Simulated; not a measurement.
## Single-point calculation, with input and output: NH$_{4}$SBr

- system: NH$_{4}$SBr, SMILES Br.NS
- method: wB97X/def2-TZVP, RKS

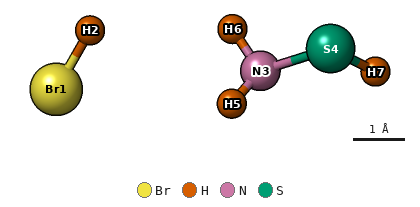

The input geometry (ball-and-stick view, seen on its broad side; atoms are numbered from 1 in the order of the input). Bond lengths as drawn: Br–H 1.40 Å, H–N 1.01 Å, H–S 1.34 Å and N–S 1.72 Å.

### Input file
```yaml
crystal:
  periodic: [false, false, false]
  atoms:
    - {symbol: Br, position_ang: [-0.594900, 0.214950, -0.300840]}
    - {symbol: H, position_ang: [0.594900, -0.214950, 0.300840]}
    - {symbol: "N", position_ang: [-0.223630, -3.428880, 1.456560]}
    - {symbol: S, position_ang: [0.272520, -4.226860, 2.896160]}
    - {symbol: H, position_ang: [-0.846140, -2.661470, 1.686980]}
    - {symbol: H, position_ang: [0.588130, -3.059870, 0.971790]}
    - {symbol: H, position_ang: [-0.229790, -5.421350, 2.561210]}
basis:
  gaussian: {orbitals: def2-TZVP}
hamiltonian: {xc: {name: wB97X}}
```

Hardware: 1 thread of Intel Xeon @ 2.50GHz (Skylake/Cascade Lake), 189 GiB of memory available, shared host.

Launched with:
```bash
dft run in.yaml --threads 1 --pin off --max-ram 2610MiB --events-out events.jsonl --progress --plain --runs-dir runs
```

### The program's output
```
Functional definition: wB97X
  name "wB97X"
  parameter omega = 0.3/bohr
  parameter cx = 0.157706
  parameter cx1 = 0.726479
  parameter cx2 = 1.04760
  parameter cx3 = -5.70635
  parameter cx4 = 13.2794
  parameter css1 = -4.33879
  parameter css2 = 18.2308
  parameter css3 = -31.7430
  parameter css4 = 17.2901
  parameter cos1 = 2.37031
  parameter cos2 = -11.3995
  parameter cos3 = 6.58405
  parameter cos4 = -3.78132
  exchange = spin_sum(e_x_unif_sr(omega)*poly(b97_u_x, 1 - cx, cx1, cx2, cx3, cx4)) + cx*exact_x_sr(omega)
      + exact_x_lr(omega)
  correlation = spin_sum(e_c_pw_same_spin*poly(b97_u_same, 1, css1, css2, css3, css4))
      + integral(e_c_pw_opposite_spin*poly(b97_u_opposite, 1, cos1, cos2, cos3, cos4))
1010 factors; their error is unknown
210 factors; integrals over basis functions are off by at most 5.6e-5 eV
mean field evaluation 1: about -82434.7853 eV, gradient 3.7e1 eV
mean field evaluation 2: about -82435.2221 eV, gradient 3.5e1 eV
mean field evaluation 4: about -82437.4909 eV, gradient 7.6e-1 eV
mean field evaluation 8: about -82437.7699 eV, gradient 3.6e-1 eV
mean field evaluation 16: about -82437.7700 eV, gradient 2.4e-5 eV
mean field -82437.77000616 eV, -3029.5321693988 hartree, gradient 2.4e-5 eV, S^2 0.000000; 0 other end points of the search recorded, 0 dependent functions left out
reference -82437.76997558 eV, -3029.5321682752 hartree; 31, 31 occupied and 109, 109 virtual orbitals, 1010 factors
Total energy: -82437.76997558 eV, -3029.5321682752 hartree
```

### Summary

```tsv
quantity	value
outcome	converged
total energy	−3029.532168 hartree
basis functions	140
SCF solution under orbital rotations	stable
wall time	18 s
peak memory	0.34 GiB
```
